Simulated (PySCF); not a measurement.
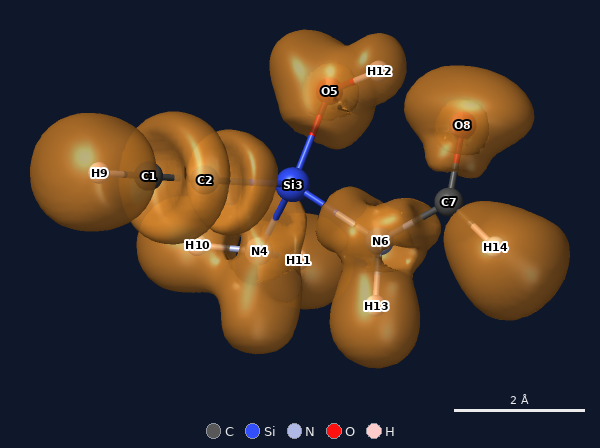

*C3H6N2O2Si. Isosurface of the electron localisation function at 0.75 (orange), seen from one side. Core shells and regions of very low density are left out.*

Geometry: GFN2-xTB.

These are results of PySCF 2.14.0, wB97X-D/def2-SVPD, SCF density, gas phase, not measurements.

The calculation's input:

```
{"job": {"kind": "uv", "xc": "wB97X-D", "basis": "def2-SVPD", "nstates": 8, "ntriplets": 3}, "charge": 0, "multiplicity": 1}
C     -0.918739     2.859675     0.164545
C     -0.775959     1.677384     0.008273
Si    -0.528329    -0.141486    -0.250168
N     -1.799508    -0.954925     0.572430
O     -0.285780    -0.560336    -1.789748
N      0.940288    -0.581794     0.644634
C      2.134533    -0.753938     0.067078
O      2.348666    -0.691496    -1.124597
H     -1.047384     3.894691     0.303863
H     -2.724117    -0.567256     0.495342
H     -1.845030    -1.959905     0.511740
H      0.645691    -0.600241    -2.055647
H      0.905737    -0.647117     1.647322
H      2.949255    -0.973729     0.782766
```

Run with:

```sh
OMP_NUM_THREADS=1 python probes_run.py task.json out
```

> What do the ELF domains correspond to?

At this value the surface marks out one region between bonded C–C atoms (shared pairs), one region between bonded C–Si atoms (shared pairs), two regions around hydrogen nuclei, one region on O in which the atom's valence shell and bonds are merged, two joined regions spread over several atoms (H, N), in which their bonds and any lone pairs are merged and one joined region spread over several atoms (H, O), in which their bonds and any lone pairs are merged.

Values along some short contacts:
C–C (1.20 Å): the ELF peaks at about 0.85 between the atoms (a multiple bond). C–O (1.21 Å): the ELF peaks at about 0.85 between the atoms; a multiple bond.

Time and hardware: the TDDFT wB97X-D/def2-SVPD run behind this (14 atoms in its input) needed 94 s (wall time) on one thread of Arm Neoverse N1, with a peak memory of 0.9 GiB. The host was shared with other jobs, which can slow a run.
